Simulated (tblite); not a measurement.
**Frequency calculation, with input and output: PH3O**

The run: frequency calculation of PH3O, SMILES O=[PH3]. Method and program: GFN2-xTB harmonic vibrations, gas phase (tblite 0.8.0).

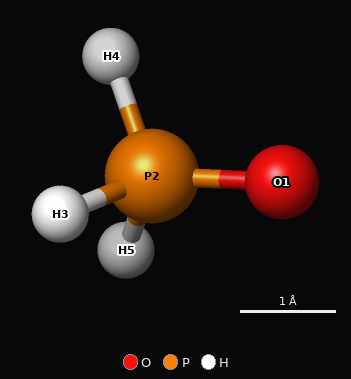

Figure 1. The structure as given in the input (ball-and-stick view, seen at a tilt; atoms are numbered from 1 in the order of the input).

Input file:
```
{"job": {"kind": "ir", "xc": "GFN2-xTB", "basis": "xTB"}, "charge": 0, "multiplicity": 1}
O      1.130295    -0.800868     0.617459
P      0.051718    -0.033104     0.019719
H     -0.837267     0.537641     0.918711
H      0.450998     1.045928    -0.755526
H     -0.778499    -0.743892    -0.834734
```

The first line tells a small driver script what to run in tblite; the rest is the geometry in Å.

Run on 1 CPU thread, shared host.

Command:
```bash
OMP_NUM_THREADS=1 python <driver script> task.json out
```

Log:
```
mode    cm-1     km/mol
  1     817.9     41.91
  2     818.0     41.76
  3    1056.5     23.32
  4    1056.6     23.37
  5    1071.3     46.05
  6    1323.0    253.34
  7    2349.2     65.74
  8    2394.3    139.79
  9    2394.9    140.01
ZPE 79.442  H(298)-E 90.000  G(298)-E 20.274 kJ/mol  S 233.86 J/(mol K)
```

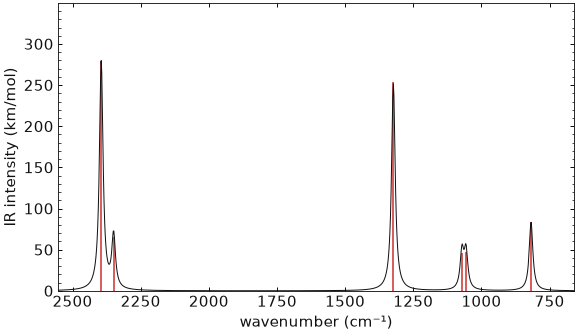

Figure 2. Harmonic infrared spectrum, unscaled: sticks (degenerate modes added up, dark ones marked on the axis) with a Lorentzian envelope of 16 cm⁻¹ full width, scaled to the tallest stick. 9 modes from 818 to 2395 cm⁻¹, none imaginary. The strongest line is at 2395 cm⁻¹ (280 km/mol). All modes, in cm⁻¹ (km/mol): 818 (42), 818 (42), 1056 (23), 1057 (23), 1071 (46), 1323 (253), 2349 (66), 2394 (140), 2395 (140).

Key numbers:

- outcome: converged
- total energy: −221.5066 eV
- zero-point energy: 18.9870 kcal/mol
- peak memory: 0.19 GiB

Run time: the GFN2-xTB harmonic vibrations run behind this (5 atoms in its input) took 0.06 s of wall time on one thread of Arm Neoverse V2. The machine was shared, so the time is rough.
